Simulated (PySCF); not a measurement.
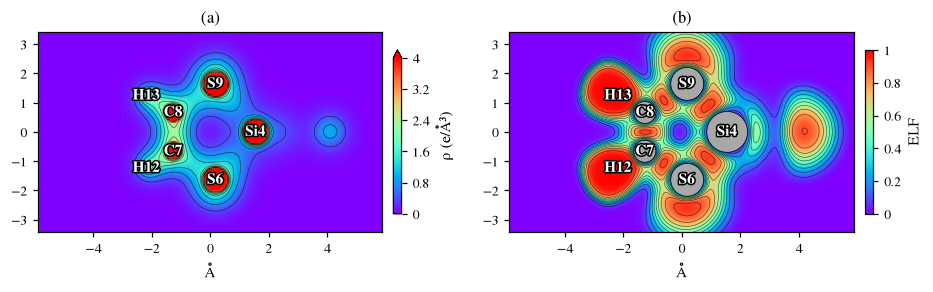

Figure. C₃H₄O₃S₂Si (SMILES O=C(O)[Si]1(O)SC=CS1). (a) total electron density; (b) ELF on the plane of atoms S6, C7 and C8. Grey discs cover the atomic cores in the ELF map.

Geometry: GFN2-xTB.

Computed with PBE0/pcSseg-1, SCF density, gas phase, non-relativistic in PySCF 2.14.0.

```xyz
13

O     2.8649    1.1469    0.1201
C     2.0553    0.2519    0.1256
O     2.3649   -1.0118    0.3634
Si    0.2145    0.6419   -0.2305
O     0.1551    2.2332   -0.5126
S    -0.6315   -0.4665   -1.8603
C    -2.0371   -1.0221   -0.9848
C    -2.2441   -0.7979    0.3080
S    -1.1456    0.0909    1.3346
H     3.3187   -1.1204    0.5303
H     0.9342    2.7881   -0.4687
H    -2.7327   -1.5774   -1.5896
H    -3.1210   -1.1562    0.8182
```

### Read the bonding off the picture.

Atoms in the plane: Si, S, C and H.
C–C (1.33 Å): the density is about 2.3 e/Å³ at the midpoint; the ELF peaks at about 0.90 between the atoms (a multiple bond).
C–S (1.75 Å): the density is about 1.4 e/Å³ at the midpoint; the ELF peaks at about 0.90 between the atoms; a covalent bond.
Si–S (2.14 Å): ρ at the midpoint is about 0.86 e/Å³; the ELF peaks at about 0.95 between the atoms (localised, covalent bonding).
The ELF also peaks beside S6, O1 and S9, away from the bonds: lone-pair regions.

Run time: the PBE0/pcSseg-1 NMR shielding run behind this (13 atoms in its input) needed 73 s (wall time) on one thread of Arm Neoverse N1, with a peak memory of 0.86 GiB. The host was shared with other jobs, which can slow a run.
